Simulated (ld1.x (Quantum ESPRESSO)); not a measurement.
# Iridium: generating and testing a TM potential

Task: generate the file, and judge it by its errors in other configurations, its logarithmic derivatives, its ghosts and its cutoff.

Method: ld1.x (Quantum ESPRESSO) 7.5, LDA (PW92), scalar-relativistic.

## (1) Starting point

Typed settings, in words:

* element: iridium (Ir, Z = 77)
* type: norm-conserving Troullier–Martins (Kleinman–Bylander form)
* frozen core: [Xe] 4f14
* valence charge: 9
* reference configuration: 5d7 6s2 6p0
* partial waves: 6s (bound): rc 2.25 bohr; 5d (bound): rc 2.15 bohr; 6p (bound, empty): rc 2.40 bohr
* local potential: the p channel
* core correction: a·sin(br)/r model core, default radius (core density twice the valence density)

The nodes and maxima of the atom's own shells, from an earlier all-electron run, set the scale for the radii.

All-electron outer shells of the reference configuration (LDA (PW92), scalar-relativistic, ld1.x):

```csv
shell,level (eV),outermost node (bohr),outermost maximum (bohr)
4f,-62.54,–,0.39
5p,-54.92,0.54,1.01
5d,-7.36,0.59,1.31
6s,-6.58,1.17,2.38
6p,-1.35,1.39,3.43
```

## (2) Generation

Ir.in

```
 &input
   title='Ir', zed=77., rel=1, dft='PW', iswitch=3,
   config='[Xe] 4f14 5d7 6s2 6p0',
   nld=3, rlderiv=2.60, eminld=-3.0, emaxld=5.0, deld=0.02
 /
 &inputp
   pseudotype=2, tm=.true., lloc=1,
   nlcc=.true.,
   file_pseudopw='Ir.UPF', file_wfcaegen='ae.wfc', file_wfcncgen='nc.wfc', file_beta='beta', file_chi='chi'
 /
3
6S  1  0   2.00   0.00  2.25  2.25  0.0
5D  3  2   7.00   0.00  2.15  2.15  0.0
6P  2  1   0.00   0.00  2.40  2.40  0.0
 &test
   configts(1)='5d7 6s2 6p0'
 /
```

Run with:

```console
$ ld1.x < Ir.in > Ir.out
```

Output in Ir.out (without the banner and most projector matrices):

```text
     Program LD1 v.7.5
     --------------------------- All-electron run ----------------------------

     Ir
     scalar relativistic calculation

     atomic number is 77.00
     dft =PW   lsd =0 sic =0 latt =0  beta=0.20 tr2=1.0E-14
     Exchange-correlation= PW
                           (   1   4   0   0   0   0   0)
     mesh =1277 r(mesh) = 100.10249 a.u. xmin = -7.00 dx = 0.01250
     1 Ry =  13.60569312 eV, c = 137.03599908

     n l     nl                  e(Ry)          e(Ha)          e(eV)
     1 0     1S 1( 2.00)     -5591.5124     -2795.7562    -76076.4021
     2 0     2S 1( 2.00)      -978.2355      -489.1177    -13309.5718
     2 1     2P 1( 6.00)      -850.1016      -425.0508    -11566.2216
     3 0     3S 1( 2.00)      -228.7718      -114.3859     -3112.5995
     3 1     3P 1( 6.00)      -191.3141       -95.6570     -2602.9609
     4 0     4S 1( 2.00)       -48.7543       -24.3771      -663.3359
     4 1     4P 1( 6.00)       -36.4659       -18.2330      -496.1443
     3 2     3D 1(10.00)      -150.0329       -75.0164     -2041.3010
     5 0     5S 1( 2.00)        -7.2248        -3.6124       -98.2977
     5 1     5P 1( 6.00)        -4.0369        -2.0184       -54.9245
     4 2     4D 1(10.00)       -21.3783       -10.6892      -290.8667
     4 3     4F 1(14.00)        -4.5965        -2.2983       -62.5389
     5 2     5D 1( 7.00)        -0.5406        -0.2703        -7.3556
     6 0     6S 1( 2.00)        -0.4839        -0.2420        -6.5842
     6 1     6P 1( 0.00)        -0.0989        -0.0495        -1.3462

     final scf error:  6.0E-15 reached in  28 iterations

     Etot =  -35634.989436 Ry,  -17817.494718 Ha, -484838.730706 eV

     Ekin =   39618.091542 Ry,   19809.045771 Ha,  539031.595643 eV
     Encl =  -88452.404794 Ry,  -44226.202397 Ha,-1203456.275621 eV
     Eh   =   13871.341209 Ry,    6935.670605 Ha,  188729.211698 eV
     Exc  =    -672.017393 Ry,    -336.008697 Ha,   -9143.262425 eV

     normalization and overlap integrals

     s(1S/1S) =  1.000000  <r> =   0.0174  <r2> =    0.0004  r(max) =   0.0108
     s(2S/2S) =  1.000000  <r> =   0.0736  <r2> =    0.0064  r(max) =   0.0620
     s(2P/2P) =  1.000000  <r> =   0.0663  <r2> =    0.0054  r(max) =   0.0514
     s(3S/3S) =  1.000000  <r> =   0.1906  <r2> =    0.0415  r(max) =   0.1749
     s(3P/3P) =  1.000000  <r> =   0.1914  <r2> =    0.0425  r(max) =   0.1749
     s(4S/4S) =  1.000000  <r> =   0.4236  <r2> =    0.2025  r(max) =   0.3990
     s(4P/4P) =  1.000000  <r> =   0.4508  <r2> =    0.2311  r(max) =   0.4195
     s(3D/3D) =  1.000000  <r> =   0.1733  <r2> =    0.0352  r(max) =   0.1414
     s(5S/5S) =  1.000000  <r> =   0.9766  <r2> =    1.0710  r(max) =   0.8880
     s(5P/5P) =  1.000000  <r> =   1.1329  <r2> =    1.4540  r(max) =   1.0062
     s(4D/4D) =  1.000000  <r> =   0.4787  <r2> =    0.2651  r(max) =   0.4247
     s(4F/4F) =  1.000000  <r> =   0.5352  <r2> =    0.3510  r(max) =   0.3940
     s(5D/5D) =  1.000000  <r> =   1.7208  <r2> =    3.5710  r(max) =   1.3083
     s(6S/6S) =  1.000000  <r> =   2.8821  <r2> =    9.5138  r(max) =   2.3838
     s(6P/6P) =  1.000000  <r> =   4.4705  <r2> =   23.6944  r(max) =   3.4253

     ------------------------ End of All-electron run ------------------------

     --------------------- Generating NC pseudopotential ---------------------

      Generating local pot.: lloc=1, matching radius rcloc =   2.4000

      Computing core charge for nlcc:

       r > 1.20 : true rho core
       r < 1.20 : rho core = a sin(br)/r    a=  14.18  b=   2.13

      Integrated core pseudo-charge :  11.47

      Wfc   6S  rcut= 2.239  Using Troullier-Martins method

      Wfc   5D  rcut= 2.130  Using Troullier-Martins method

     ------------------- End of pseudopotential generation -------------------

     [... the all-electron block is printed once more ...]


     Computing logarithmic derivative in   2.58562
     Computing logarithmic derivative in   2.58562
     Computing the partial wave expansion
     R is outside the sphere for l=    0 j= 0.00
       no projector for channel:   1
     R is outside the sphere for l=    2 j= 0.00

     ---------------------- Testing the pseudopotential ----------------------

     Ir
     scalar relativistic calculation

     atomic number is 77.00   valence charge is  9.00
     dft =PW   lsd =0 sic =0 latt =0  beta=0.20 tr2=1.0E-14
     mesh =1277 r(mesh) = 100.10249 xmin = -7.00 dx = 0.01250

     n l     nl             e AE (Ry)        e PS (Ry)    De AE-PS (Ry)
     3 2     5D   1( 7.00)       -0.54062       -0.54063        0.00000
     1 0     6S   1( 2.00)       -0.48393       -0.48393        0.00000
     2 1     6P   1( 0.00)       -0.09895       -0.09895       -0.00000

     eps = 7.8E-15  iter =  5

     Etot =  -35634.989436 Ry,  -17817.494718 Ha, -484838.730706 eV
     Etotps =   -58.613711 Ry,     -29.306855 Ha,    -797.480161 eV

     Ekin =      30.708508 Ry,      15.354254 Ha,     417.810538 eV
     Encl =     -70.075668 Ry,     -35.037834 Ha,    -953.428033 eV
     Ehrt =      37.449256 Ry,      18.724628 Ha,     509.523087 eV
     Ecxc =     -27.897749 Ry,     -13.948875 Ha,    -379.568218 eV
     (Ecc =     -17.571643 Ry,      -8.785821 Ha,    -239.074379 eV)
     Epseu=     -28.798058 Ry,     -14.399029 Ha,    -391.817534 eV

     ---------------------- End of pseudopotential test ----------------------
```

It took 1.8 s on 1 thread of Neoverse-V2, shared host. This counts the later configuration tests of the new file too.

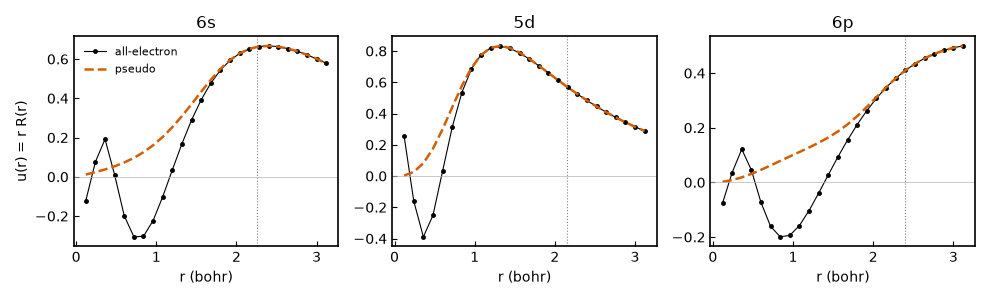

All-electron and pseudo partial waves (6s, 5d, 6p), with the matching radii dotted. The curves join 26 sampled radii, too few to resolve the innermost nodes.

(Part 1 of 2 ends here.)
